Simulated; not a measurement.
# SeS3: a trial structure relaxed, part 2 of 4

Aim: relax SeS3 from this start, anti-K3N type (P6_3/mcm, No. 193), and see where it ends.

DFT PBE, scalar-relativistic, plane waves, PAW. Earlier steps stand in the parts before.

## Step 3: A loose first relaxation

Input file input.yaml:

```yaml
crystal:
  lattice:
    - [6.582792095, 0.0, 0.0]
    - [-3.2913960476, 5.7008651821, 0.0]
    - [0.0, 0.0, 6.4088928903]
  atoms:
    - { symbol: Se, position: [0.0, 0.0, 0.0] }
    - { symbol: Se, position: [0.0, 0.0, 0.5] }
    - { symbol: S, position: [0.26, 0.0, 0.25] }
    - { symbol: S, position: [0.26, 0.26, 0.75] }
    - { symbol: S, position: [0.0, 0.26, 0.25] }
    - { symbol: S, position: [0.74, 0.0, 0.75] }
    - { symbol: S, position: [0.74, 0.74, 0.25] }
    - { symbol: S, position: [0.0, 0.74, 0.75] }
basis:
  ecutwfc: 420
kpoints:
  mp_grid: { grid: [3, 3, 4] }
hamiltonian:
  xc: pbe
scf:
  occupations: { method: gaussian, width: 0.1 }
  lower_state_search: "off"
output:
  forces: true
  stress: true
  eigenvalues: true
relax:
  adjacent_minimum: "off"
  f_tol: 0.04
  max_steps: 70
  cell: { stress_tol: 0.4 }
```

The run is started by

```
$ dft run input.yaml --threads 1 --pin off --max-ram 2560MiB --backend cpu --events-out ev --progress --plain --runs-dir out
```

Output:

```text
Warning: RAYON_NUM_THREADS=1 ignored (pool sized by the plan → 1); use --threads N
Engine: dft, x86_64-unknown-linux-gnu
Pseudopotentials: kind: paw
Pseudopotential: Se, paw, valence charge 16, recommended cutoff 420 eV (normal), Se.paw
Pseudopotential: S, paw, valence charge 6, recommended cutoff 420 eV (normal), S.paw
Functional definition: PBE
  parameter kappa = 0.804
  parameter beta = 0.06672455060314922
  exchange = pbe_x(kappa = kappa, mu = beta*pi^2/3)
  correlation = pbe_c(beta = beta)
Crystal: 8 atoms, lattice volume = 240.510 Å³
Basis set: ecut = 420 eV, 4617 PW (Γ), exchange–correlation on 90×90×90 points (8 copies of the dense FFT grid, shifted against one another)
Bands: 42, of which v1, the nominal top of the filled ones, is band 34 counted from 1 (33 counted from 0)
Symmetry: 24 space group operations
Space group: P63/mcm (ITA 193), of the structure as read, at distance tolerance 6.2e-5 Å
k-points: 9 of 36
Non-local potential: Se, projectors of the file, l = 0: 2, l = 1: 2, l = 2: 3, l = 3: 1
Non-local potential: S, projectors of the file, l = 0: 2, l = 1: 2, l = 2: 2
PAW form: soft (Blöchl's): semilocal exchange-correlation on the pseudo side does not see the compensation charge
PAW one-centre angular grid: Se, 590 points (default); XC on 64 Gauss nodes
PAW one-centre angular grid: S, 110 points (default); XC on 64 Gauss nodes
Initial density: superposition of atomic densities (neutral atoms: chi_scale 0, normalization atom), corrected by the library's trained network
Initial wavefunctions: pseudopotential atomic-orbital guess
Functional: x = pbe(κ = 0.804, μ = 0.2195149727645171), c = pbe(β = 0.06672455060314922)
SCF iter   1: F=—  HF=-16343.107136 eV  |F-HF|=—  |Δ(HF+E_count)|=         —  Δρ=1.17e-2  dr2=4.79e-1  ethr=1.77e-3  ⟨swp⟩=7.8  Hψ=1635  notcnv=0  defer=1
preconditioner: auto → LDOS  [metal: Δε(μ)=0.043 eV  Ē_g=8.730 eV  σ=0.100 eV  W_gap=0.23  n_scr=46 (ndim 8)  ℏωp=16.6 eV  f_vac=0.216  D(μ)=12.44/eV (n_scr^D=108)  β→1.0]
SCF iter   2: F=—  HF=-16343.040663 eV  |F-HF|=—  |Δ(HF+E_count)|=   6.65e-2  Δρ=7.71e-3  dr2=1.11e-1  ethr=7.05e-4  ⟨swp⟩=2.2  Hψ=620  notcnv=0  defer=12
SCF iter   3: F=—  HF=-16343.016156 eV  |F-HF|=—  |Δ(HF+E_count)|=   2.45e-2  Δρ=2.52e-3  dr2=2.96e-2  ethr=1.64e-4  ⟨swp⟩=2.0  Hψ=572  notcnv=0  defer=12
SCF iter   4: F=—  HF=-16343.013009 eV  |F-HF|=—  |Δ(HF+E_count)|=   3.15e-3  Δρ=1.57e-3  dr2=6.91e-3  ethr=4.35e-5  ⟨swp⟩=2.0  Hψ=496  notcnv=0  defer=12
SCF iter   5: F=—  HF=-16343.010889 eV  |F-HF|=—  |Δ(HF+E_count)|=   2.12e-3  Δρ=2.75e-4  dr2=1.45e-4  ethr=1.02e-5  ⟨swp⟩=2.4  Hψ=712  notcnv=0  defer=12
SCF iter   6: F=—  HF=-16343.010910 eV  |F-HF|=—  |Δ(HF+E_count)|=   2.16e-5  Δρ=5.17e-5  dr2=1.11e-5  ethr=2.13e-7  ⟨swp⟩=2.3  Hψ=570  notcnv=0  defer=12
SCF iter   7: F=—  HF=-16343.010824 eV  |F-HF|=—  |Δ(HF+E_count)|=   8.59e-5  Δρ=1.53e-5  dr2=6.85e-7  ethr=1.63e-8  ⟨swp⟩=2.0  Hψ=682  notcnv=0  defer=12
SCF iter   8: F=-16343.010825 eV  HF=-16343.010825 eV  |F-HF|=3.99e-8  |Δ(HF+E_count)|=   4.50e-7  Δρ=3.94e-6  dr2=7.69e-8  ethr=1.47e-10  ⟨swp⟩=10.2  Hψ=1657  notcnv=0
SCF 1 converged in 8 iterations: F = -16343.010825 eV  dr2 = 7.69e-8
relax step   1: F+E_penalty+E_count = -16343.01082459 eV  Δ(F+E_penalty+E_count) = +0.000e0 eV  max|allowed force component| = 2.056e0 eV/Å  Δτ_max = 0.0000 Å  P = +4.258 GPa  Ω = 240.510 Å³  (8 SCF iters, dr2 threshold 1.00e-7 eV, accepted)
Crystal: 8 atoms, lattice volume = 234.777 Å³
Basis set: ecut = 420 eV, 4557 PW (Γ), exchange–correlation on 90×90×90 points (8 copies of the dense FFT grid, shifted against one another)
Initial density: handed on by an earlier stage of this run
Initial wavefunctions: those handed on with the density
iter 1 solved again at ethr=3.52e-4 eV; its pass at ethr=3.10e-3 eV (dr2=2.39e-1 eV) is discarded
SCF iter   1: F=—  HF=-16344.421226 eV  |F-HF|=—  |Δ(HF+E_count)|=         —  Δρ=9.93e-3  dr2=2.40e-1  ethr=3.52e-4  ⟨swp⟩=1.1  Hψ=2161  notcnv=0
preconditioner: auto → LDOS  [insulator: Δε(μ)=0.160 eV  Ē_g=8.317 eV  σ=0.100 eV  W_gap=0.59  n_scr=46 (ndim 8)  ℏωp=16.8 eV  f_vac=0.138  D(μ)=2.62/eV (n_scr^D=8)  ε∞_Penn≈5.1  β→1.0]
SCF iter   2: F=—  HF=-16344.398190 eV  |F-HF|=—  |Δ(HF+E_count)|=   2.30e-2  Δρ=5.65e-3  dr2=2.06e-1  ethr=3.52e-4  ⟨swp⟩=2.6  Hψ=686  notcnv=0
SCF iter   3: F=—  HF=-16344.355811 eV  |F-HF|=—  |Δ(HF+E_count)|=   4.24e-2  Δρ=2.51e-3  dr2=4.47e-2  ethr=3.03e-4  ⟨swp⟩=2.2  Hψ=766  notcnv=0  defer=12
SCF iter   4: F=—  HF=-16344.345108 eV  |F-HF|=—  |Δ(HF+E_count)|=   1.07e-2  Δρ=5.40e-4  dr2=1.73e-3  ethr=6.58e-5  ⟨swp⟩=2.0  Hψ=638  notcnv=0  defer=12
SCF iter   5: F=—  HF=-16344.344831 eV  |F-HF|=—  |Δ(HF+E_count)|=   2.77e-4  Δρ=9.54e-5  dr2=2.68e-5  ethr=2.55e-6  ⟨swp⟩=2.0  Hψ=584  notcnv=0  defer=12
SCF iter   6: F=—  HF=-16344.344737 eV  |F-HF|=—  |Δ(HF+E_count)|=   9.42e-5  Δρ=2.93e-5  dr2=1.37e-6  ethr=3.95e-8  ⟨swp⟩=2.0  Hψ=674  notcnv=0  defer=12
SCF iter   7: F=-16344.344736 eV  HF=-16344.344736 eV  |F-HF|=1.53e-7  |Δ(HF+E_count)|=   5.97e-7  Δρ=1.03e-5  dr2=2.44e-7  ethr=1.18e-9  ⟨swp⟩=10.0  Hψ=1905  notcnv=0
SCF 2 converged in 7 iterations: F = -16344.344736 eV  dr2 = 2.44e-7
relax step   2: F+E_penalty+E_count = -16344.34473602 eV  Δ(F+E_penalty+E_count) = -1.334e0 eV  max|allowed force component| = 1.102e-1 eV/Å  Δτ_max = 0.1405 Å  P = -1.227 GPa  Ω = 234.777 Å³  energy of the carried Pulay correction = +1.731e-4 eV  (7 SCF iters, dr2 threshold 8.00e-7 eV, accepted)
Crystal: 8 atoms, lattice volume = 220.098 Å³
Basis set: ecut = 420 eV, 4291 PW (Γ), exchange–correlation on 90×90×90 points (8 copies of the dense FFT grid, shifted against one another)
iter 1 solved again at ethr=3.62e-5 eV; its pass at ethr=3.10e-3 eV (dr2=2.46e-2 eV) is discarded
SCF iter   1: F=—  HF=-16344.382953 eV  |F-HF|=—  |Δ(HF+E_count)|=         —  Δρ=3.95e-3  dr2=2.61e-2  ethr=3.62e-5  ⟨swp⟩=2.0  Hψ=2274  notcnv=0
preconditioner: auto → LDOS  [insulator: Δε(μ)=0.135 eV  Ē_g=8.389 eV  σ=0.100 eV  W_gap=0.51  n_scr=46 (ndim 8)  ℏωp=17.3 eV  f_vac=0.088  D(μ)=2.76/eV (n_scr^D=8)  ε∞_Penn≈5.3  β→1.0]
SCF iter   2: F=—  HF=-16344.379044 eV  |F-HF|=—  |Δ(HF+E_count)|=   3.91e-3  Δρ=1.44e-3  dr2=8.46e-3  ethr=3.62e-5  ⟨swp⟩=2.0  Hψ=580  notcnv=0
SCF iter   3: F=—  HF=-16344.377928 eV  |F-HF|=—  |Δ(HF+E_count)|=   1.12e-3  Δρ=7.88e-4  dr2=4.42e-3  ethr=1.24e-5  ⟨swp⟩=2.0  Hψ=570  notcnv=0
SCF iter   4: F=—  HF=-16344.377015 eV  |F-HF|=—  |Δ(HF+E_count)|=   9.13e-4  Δρ=2.12e-4  dr2=2.32e-4  ethr=6.51e-6  ⟨swp⟩=2.2  Hψ=516  notcnv=0
SCF iter   5: F=—  HF=-16344.376834 eV  |F-HF|=—  |Δ(HF+E_count)|=   1.81e-4  Δρ=4.94e-5  dr2=1.14e-5  ethr=3.41e-7  ⟨swp⟩=2.8  Hψ=651  notcnv=0
SCF iter   6: F=—  HF=-16344.376825 eV  |F-HF|=—  |Δ(HF+E_count)|=   9.15e-6  Δρ=1.64e-5  dr2=4.73e-7  ethr=1.18e-9  ⟨swp⟩=5.9  Hψ=2212  notcnv=0
SCF iter   7: F=-16344.376824 eV  HF=-16344.376824 eV  |F-HF|=4.88e-8  |Δ(HF+E_count)|=   6.53e-7  Δρ=3.60e-6  dr2=2.01e-8  ethr=6.95e-10  ⟨swp⟩=5.0  Hψ=1482  notcnv=0
SCF 3 converged in 7 iterations: F = -16344.376824 eV  dr2 = 2.01e-8
relax step   3: F+E_penalty+E_count = -16344.37682391 eV  Δ(F+E_penalty+E_count) = -3.209e-2 eV  max|allowed force component| = 4.206e-1 eV/Å  Δτ_max = 0.0634 Å  P = -0.727 GPa  Ω = 220.098 Å³  energy of the carried Pulay correction = +6.359e-4 eV  (7 SCF iters, dr2 threshold 8.00e-7 eV, accepted)
[... from here on, the SCF cycles and remarks between the steps are left out ...]
relax step   4: F+E_penalty+E_count = -16344.46482876 eV  Δ(F+E_penalty+E_count) = -8.800e-2 eV  max|allowed force component| = 4.094e-2 eV/Å  Δτ_max = 0.0059 Å  P = -0.503 GPa  Ω = 218.387 Å³  energy of the carried Pulay correction = +6.918e-4 eV  (6 SCF iters, dr2 threshold 8.00e-7 eV, accepted)
relax step   5: F+E_penalty+E_count = -16344.48536746 eV  Δ(F+E_penalty+E_count) = -2.054e-2 eV  max|allowed force component| = 1.032e-1 eV/Å  Δτ_max = 0.0285 Å  P = +0.014 GPa  Ω = 209.972 Å³  energy of the carried Pulay correction = +9.728e-4 eV  (6 SCF iters, dr2 threshold 8.00e-7 eV, accepted)
relax step   6: F+E_penalty+E_count = -16344.50754317 eV  Δ(F+E_penalty+E_count) = -2.218e-2 eV  max|allowed force component| = 3.979e-1 eV/Å  Δτ_max = 0.0898 Å  P = +1.528 GPa  Ω = 188.850 Å³  energy of the carried Pulay correction = +1.727e-3 eV  (6 SCF iters, dr2 threshold 6.66e-7 eV, accepted)
relax step   7: F+E_penalty+E_count = -16344.55775415 eV  Δ(F+E_penalty+E_count) = -5.021e-2 eV  max|allowed force component| = 1.577e-1 eV/Å  Δτ_max = 0.0437 Å  P = +0.404 GPa  Ω = 186.535 Å³  energy of the carried Pulay correction = +1.814e-3 eV  (5 SCF iters, dr2 threshold 8.00e-7 eV, accepted)
relax step   8: F+E_penalty+E_count = -16344.70627109 eV  Δ(F+E_penalty+E_count) = -1.485e-1 eV  max|allowed force component| = 2.949e-1 eV/Å  Δτ_max = 0.1495 Å  P = +1.115 GPa  Ω = 168.168 Å³  energy of the carried Pulay correction = +2.541e-3 eV  (7 SCF iters, dr2 threshold 8.00e-7 eV, accepted)
relax step   9: F+E_penalty+E_count = -16344.94867447 eV  Δ(F+E_penalty+E_count) = -2.424e-1 eV  max|allowed force component| = 5.059e-1 eV/Å  Δτ_max = 0.1463 Å  P = +3.866 GPa  Ω = 152.670 Å³  energy of the carried Pulay correction = +3.208e-3 eV  (6 SCF iters, dr2 threshold 8.00e-7 eV, accepted)
relax step  10: F+E_penalty+E_count = -16345.18902559 eV  Δ(F+E_penalty+E_count) = -2.404e-1 eV  max|allowed force component| = 1.270e-1 eV/Å  Δτ_max = 0.1346 Å  P = +2.236 GPa  Ω = 151.339 Å³  energy of the carried Pulay correction = +3.267e-3 eV  (6 SCF iters, dr2 threshold 8.00e-7 eV, accepted)
relax step  11: F+E_penalty+E_count = -16345.13946486 eV  Δ(F+E_penalty+E_count) = +4.956e-2 eV  max|allowed force component| = 5.513e-2 eV/Å  Δτ_max = 0.0556 Å  P = -2.710 GPa  Ω = 164.834 Å³  energy of the carried Pulay correction = +2.680e-3 eV  (6 SCF iters, dr2 threshold 8.00e-7 eV, rejected (line search))
relax step  12: F+E_penalty+E_count = -16345.19454912 eV  Δ(F+E_penalty+E_count) = -5.524e-3 eV  max|allowed force component| = 1.960e-1 eV/Å  Δτ_max = 0.0400 Å  P = -0.815 GPa  Ω = 154.973 Å³  energy of the carried Pulay correction = +3.105e-3 eV  (7 SCF iters, accepted)
relax step  13: F+E_penalty+E_count = -16345.22087688 eV  Δ(F+E_penalty+E_count) = -2.633e-2 eV  max|allowed force component| = 1.269e-3 eV/Å  Δτ_max = 0.0423 Å  P = +0.065 GPa  Ω = 155.383 Å³  energy of the carried Pulay correction = +3.087e-3 eV  (6 SCF iters, dr2 threshold 8.00e-7 eV, accepted)
Basis set: ecut = 420 eV, 3039 PW (Γ), exchange–correlation on 72×72×90 points (8 copies of the dense FFT grid, shifted against one another)
Initial wavefunctions: pseudopotential atomic-orbital guess (no wavefunctions were taken with the density)
iter 1 solved again at ethr=9.94e-8 eV; its pass at ethr=3.10e-3 eV (dr2=6.76e-5 eV) is discarded
SCF iter   1: F=—  HF=-16345.218448 eV  |F-HF|=—  |Δ(HF+E_count)|=         —  Δρ=1.07e-4  dr2=1.37e-6  ethr=9.94e-8  ⟨swp⟩=3.0  Hψ=2473  notcnv=0
preconditioner: auto → Kerker (q_TF=auto, 2.377 Å⁻¹)  [metal: Δε(μ)=0.061 eV  Ē_g=8.172 eV  σ=0.100 eV  W_gap=0.32  n_scr=28 (ndim 8)  ℏωp=20.6 eV  f_vac=0.000  D(μ)=5.72/eV (n_scr^D=52)]
SCF iter   2: F=—  HF=-16345.218458 eV  |F-HF|=—  |Δ(HF+E_count)|=   1.01e-5  Δρ=5.69e-5  dr2=5.16e-7  ethr=2.01e-9  ⟨swp⟩=2.0  Hψ=676  notcnv=0
SCF iter   3: F=—  HF=-16345.218461 eV  |F-HF|=—  |Δ(HF+E_count)|=   2.85e-6  Δρ=1.85e-5  dr2=7.20e-8  ethr=7.58e-10  ⟨swp⟩=2.1  Hψ=682  notcnv=0
SCF iter   4: F=—  HF=-16345.218461 eV  |F-HF|=—  |Δ(HF+E_count)|=   3.22e-7  Δρ=1.78e-6  dr2=6.57e-9  ethr=1.06e-10  ⟨swp⟩=2.8  Hψ=662  notcnv=0
iter 5 did not close the SCF: its close was put off for the readings that it lacked (scf_convergence_deferred on its scf_iter line)
SCF iter   5: F=-16345.218461 eV  HF=-16345.218461 eV  |F-HF|=4.37e-11  |Δ(HF+E_count)|=   1.81e-9  Δρ=3.97e-7  dr2=5.42e-10  ethr=9.67e-12  ⟨swp⟩=2.4  Hψ=564  notcnv=0
SCF iter   6: F=-16345.218461 eV  HF=-16345.218461 eV  |F-HF|=1.82e-12  |Δ(HF+E_count)|=  2.22e-10  Δρ=8.47e-8  dr2=1.47e-11  ethr=1.00e-12  ⟨swp⟩=2.0  Hψ=1040  notcnv=0
SCF 14 converged in 6 iterations: F = -16345.218461 eV  dr2 = 1.47e-11
relax step  14: F+E_penalty+E_count = -16345.21846141 eV  Δ(F+E_penalty+E_count) = +2.415e-3 eV  max|allowed force component| = 9.928e-4 eV/Å  Δτ_max = 0.0000 Å  P = +0.065 GPa  Ω = 155.383 Å³  stress off target by 2.16e-1 GPa  SCF on the basis re-selected at this cell (its energy is not comparable with the rows above)  (6 SCF iters)
basis re-selected at this cell: Δ(F+E_penalty+E_count) = +2.415e-3 eV, ΔP = -0.000 GPa vs the last step (what re-selecting the basis moved, of the pressure what is left beyond the Pulay correction that the steps carried, after the strain that the cell walked since its last selection, with what the two solves' SCF thresholds leave and, on support functions, any second-order correction that the steps lacked; it is no measure of the basis error at this ecutwfc). The dense FFT grid was sized anew with the basis: this SCF ran on 36×36×45 points, the steps before it on 45×45×45, so part of this shift can come from that change (see relax.cell in the input reference). This SCF's stress stands 2.16e-1 GPa from its target on what of the cell is left free (relax.cell.stress_tol is 4.00e-1 GPa) and its largest allowed force component is 9.93e-4 eV/Å (relax.f_tol is 4.00e-2 eV/Å): within both
SCF converged after 6 iterations
Free energy (F): -16345.218461 eV
Harris-Foulkes:  -16345.218461 eV  (|F-HF|=1.82e-12)
Internal energy: -16345.189880 eV  (E = F + TS)
E sigma→0 (E₀):  -16345.204171 eV
Entropy (-TS):   -0.028581 eV (-3.573 meV/atom)
Fermi energy:    7.870161 eV
--- Per-component energies (eV) ---
  E_band       = -769.480986
  E_kinetic    = 855.014370
  E_local      = -6147.172231  (includes V_loc(G=0)·N_el)
  E_nonlocal   = -1007.884279
  E_hartree    = 2919.961260
  E_xc         = -781.668389
  E_vxc        = -708.760073  (∫ρ·V_xc dr)
  E_paw        = -7427.977400  (= ΣΔE_a)
  E_vpaw       = 399.400045  (= ΣTr[D̂ρ^β])
  E_aug_tail   = -0.001251  (compensation charges beyond the density's cutoff)
  E_ewald      = -4755.461959
  E_smearing   = -0.028581  (= −TS)
  E_closure    = 0.000000  (closes the sum)
  Σ components = -16345.218461   (vs F -16345.218461, Δ=0.00e0)
--- Forces (eV/Å), atoms counted from 1 ---
  atom   1  Se     0.00000000    -0.00000000    -0.00000000
  atom   2  Se    -0.00000000     0.00000000     0.00000000
  atom   3  S     -0.00099278    -0.00000000     0.00000000
  atom   4  S     -0.00049639    -0.00085977     0.00000000
  atom   5  S      0.00049639    -0.00085977     0.00000000
  atom   6  S      0.00099278     0.00000000     0.00000000
  atom   7  S      0.00049639     0.00085977     0.00000000
  atom   8  S     -0.00049639     0.00085977     0.00000000
  max |Σ_I F_I| component: 1.16e-17 eV/Å
--- Stress (GPa, compression-positive) ---
       -0.010234      -0.000000       0.000000
        0.000000      -0.010234       0.000000
        0.000000       0.000000       0.215832
  P = ⅓ Tr σ = 0.0651 GPa (0.651 kbar)
--- Band table (eV; the first three rows and the last of 9) ---
  k-point 0: bands = ["-41.7055", "-41.7055", "-41.7053", "-41.7053", "-41.7019", "-41.6979", "-41.6979", "-41.6963", "-41.6963", "-41.6960", "-8.8375", "-6.2043", "-6.0560", "-3.9785", "-3.9785", "-3.8816", "-3.8547", "-3.8547", "1.5970", "2.1775", "2.1775", "2.8568", "3.1509", "3.1509", "3.6447", "3.6456", "3.6456", "4.1981", "4.6186", "5.5482", "5.5482", "7.3348", "8.6946", "8.6946", "9.0385", "9.0385", "9.5554", "10.1688", "10.1688", "10.2295", "10.2295", "11.0907"]
  k-point 1: bands = ["-41.7055", "-41.7055", "-41.7053", "-41.7053", "-41.7010", "-41.6977", "-41.6977", "-41.6969", "-41.6966", "-41.6966", "-8.6510", "-7.2316", "-5.0173", "-3.9543", "-3.9543", "-3.9373", "-3.8663", "-3.8663", "1.5986", "2.0905", "2.0905", "2.4887", "2.4887", "2.9570", "3.5017", "3.5109", "4.6544", "4.6544", "4.8577", "5.8370", "5.8370", "7.5857", "8.5234", "8.5234", "8.9831", "8.9831", "9.5810", "9.7684", "9.7684", "9.8010", "9.8010", "10.9663"]
  k-point 2: bands = ["-41.7054", "-41.7054", "-41.7054", "-41.7054", "-41.6990", "-41.6990", "-41.6971", "-41.6971", "-41.6971", "-41.6971", "-8.1025", "-8.1025", "-4.2418", "-4.2418", "-3.9039", "-3.9039", "-3.9039", "-3.9039", "2.0925", "2.0925", "2.0925", "2.0925", "2.1421", "2.1421", "3.2176", "3.2176", "5.7761", "5.7761", "5.7761", "5.7761", "6.3030", "6.3030", "8.5026", "8.5026", "8.5026", "8.5026", "9.4756", "9.4756", "9.4756", "9.4756", "10.4733", "10.4733"]
  k-point 8: bands = ["-41.7054", "-41.7054", "-41.7054", "-41.7054", "-41.6990", "-41.6990", "-41.6971", "-41.6971", "-41.6971", "-41.6971", "-7.5188", "-7.5188", "-5.2210", "-5.2210", "-5.2210", "-5.2210", "-2.8678", "-2.8678", "2.6036", "2.6036", "2.6950", "2.6950", "2.6950", "2.6950", "4.4051", "4.4051", "4.4051", "4.4051", "6.9131", "6.9131", "6.9131", "6.9131", "6.9748", "6.9748", "8.0558", "8.0558", "9.6101", "9.6101", "9.9005", "9.9005", "9.9005", "9.9005"]
--- Relaxed structure (13 steps of the walk, 12 accepted, 1 SCFs on fresh bases) ---
  F+E_penalty+E_count = -16345.21846141 eV   max|allowed force component| = 9.928e-4 eV/Å   (the final SCF, on the basis selected at the relaxed cell)
  cell:  # Å, volume = 155.3827 Å³
    - [5.300137670190478, 4.6485327034321193e-11, 0.0]
    - [-2.650068835135496, 4.5900538659165795, 0.0]
    - [0.0, 0.0, 6.387012361768669]
  atoms:
    - { symbol: Se, position: [3.5055622956986984e-19, -2.7576395860929144e-18, 1.1269087212212814e-35] }
    - { symbol: Se, position: [3.5055622956986984e-19, -2.7576395860929144e-18, 0.5] }
    - { symbol: S, position: [0.37971561684979166, 1.837907870976857e-18, 0.25] }
    - { symbol: S, position: [0.3797156168497917, 0.37971561684979177, 0.7500000000000001] }
    - { symbol: S, position: [5.551115123125783e-17, 0.3797156168497916, 0.25] }
    - { symbol: S, position: [0.6202843831502082, -7.35318704147798e-18, 0.7500000000000001] }
    - { symbol: S, position: [0.6202843831502084, 0.6202843831502084, 0.25] }
    - { symbol: S, position: [-1.1102230246251565e-16, 0.6202843831502082, 0.7500000000000001] }
```

Wall time 1.8 min (1 thread of Intel Xeon Platinum 8259CL at 2.50GHz (Skylake/Cascade Lake), shared host); peak memory 0.55 GiB.

Step by step:

| step | energy from step 1 (eV/cell) | largest force component (eV/Å) | pressure (GPa) | volume (Å³) |
| --- | --- | --- | --- | --- |
| 1 | 0.0000 | 2.0562 | 4.26 | 240.51 |
| 2 | -1.3339 | 0.1102 | -1.23 | 234.78 |
| 3 | -1.3660 | 0.4206 | -0.73 | 220.10 |
| 4 | -1.4540 | 0.0409 | -0.50 | 218.39 |
| 5 | -1.4745 | 0.1032 | 0.01 | 209.97 |
| 6 | -1.4967 | 0.3979 | 1.53 | 188.85 |
| 7 | -1.5469 | 0.1577 | 0.40 | 186.53 |
| 8 | -1.6954 | 0.2949 | 1.11 | 168.17 |
| 9 | -1.9378 | 0.5059 | 3.87 | 152.67 |
| 10 | -2.1782 | 0.1270 | 2.24 | 151.34 |
| 11 | -2.1286 | 0.0551 | -2.71 | 164.83 |
| 12 | -2.1837 | 0.1960 | -0.82 | 154.97 |
| 13 | -2.2101 | 0.0013 | 0.07 | 155.38 |
| 14 | -2.2076 | 0.0010 | 0.07 | 155.38 |

Step 1 is the start. Step 14 repeats the geometry before it on a plane-wave basis chosen anew for that cell, so its energy need not be comparable with the rows above. Step 11 was tried and not accepted.

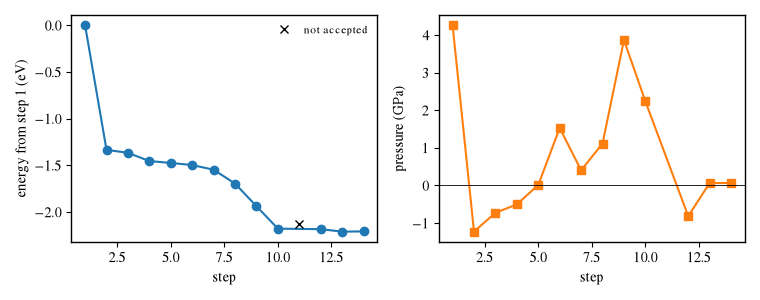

Energy and pressure along the relaxation.

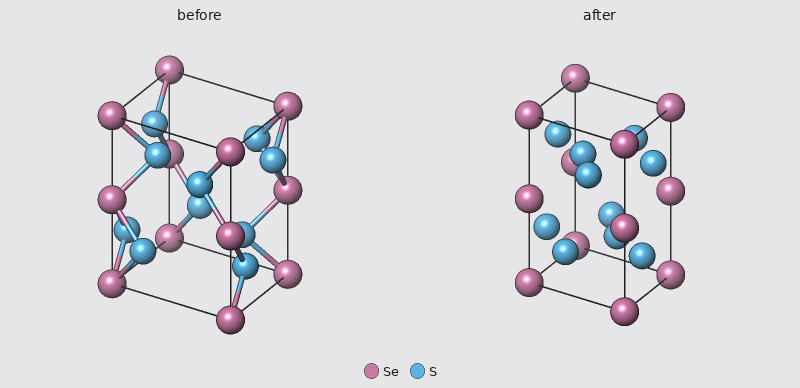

The structure before (left) and after (right) the relaxation, drawn at the same scale.

|  | before | after | change |
| --- | --- | --- | --- |
| a (Å) | 6.583 | 5.300 | -19.5 % |
| b (Å) | 6.583 | 5.300 | -19.5 % |
| c (Å) | 6.409 | 6.387 | -0.3 % |
| volume (Å³/atom) | 30.06 | 19.42 | -35.4 % |
| shortest distance (Å) | 2.344 | 2.569 | +9.6 % |
| space group (0.01 Å) | P6_3/mcm | P6_3/mcm | same |

Forces and stress were held to the start's 24 operations: a distortion of lower symmetry was not tested.

(Part 2 of 4 ends here.)
